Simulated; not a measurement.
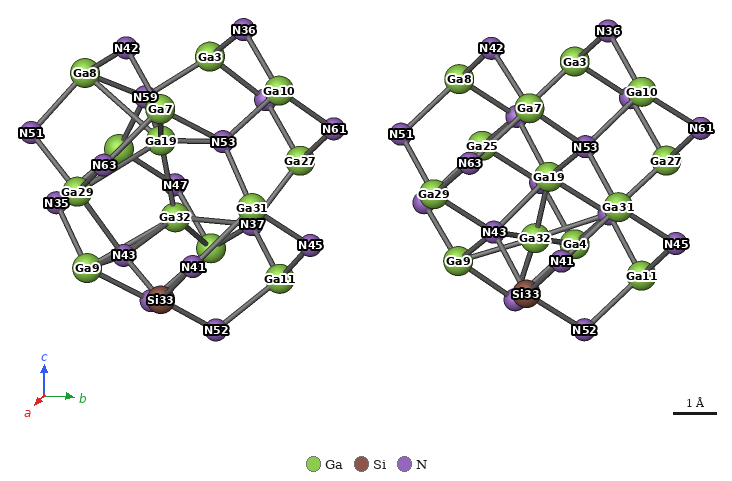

Two geometries of a defect cell of composition Ga32SiN32, drawn at one scale. One is the start of a relaxation, the other its converged end. A ball-and-stick model of the atoms within 4.2 Å of the atom that moves most (axes of the cell of the calculation (origin shifted)), seen slightly off an axis.

Level of theory: DFT, PBEsol, PAW, plane waves. Set-up: plane-wave cutoff 420 eV; k-point mesh 1 × 1 × 1; mesh shifted by (0.25, 0.25, 0.25); no spin polarisation; atoms relaxed in a fixed cell; force threshold 0.03 eV/Å; at most 80 steps.

Q: Which of the two is the end point?

A: The left one is the relaxed one. A Ga atom moves most: 1.12 Å along [1 −1 2]. By element the largest moves are Ga 1.12 Å, N 0.57 Å, Si 0.15 Å. The cell stays as it was. Among the contacts that change: Ga–N 1.985 → 3.394 Å, Ga–N 1.922 → 2.866 Å, Ga–Ga 3.188 → 2.463 Å, Ga–Ga 3.145 → 2.446 Å. New bonds form: Ga–Ga (3.14 → 2.45 Å), Ga–Ga (3.17 → 2.53 Å), Ga–Ga (3.19 → 2.46 Å). Bonds break: Ga–N (1.89 → 2.55 Å), Ga–N (1.92 → 2.87 Å). Among the angles between lasting bonds that change: Ga–Ga–N 179.3° → 130.7°, Ga–Ga–N 65.1° → 111.7°, Ga–Ga–N 148.1° → 103.0°. After 14 geometry steps the energy has fallen by 11.042 eV per cell of the calculation. Largest force component: 14 eV/Å at the start, 0.022 eV/Å at the end. The run took 3.4 min on 7 threads of Arm Neoverse-V2, peak memory 1.8 GiB.
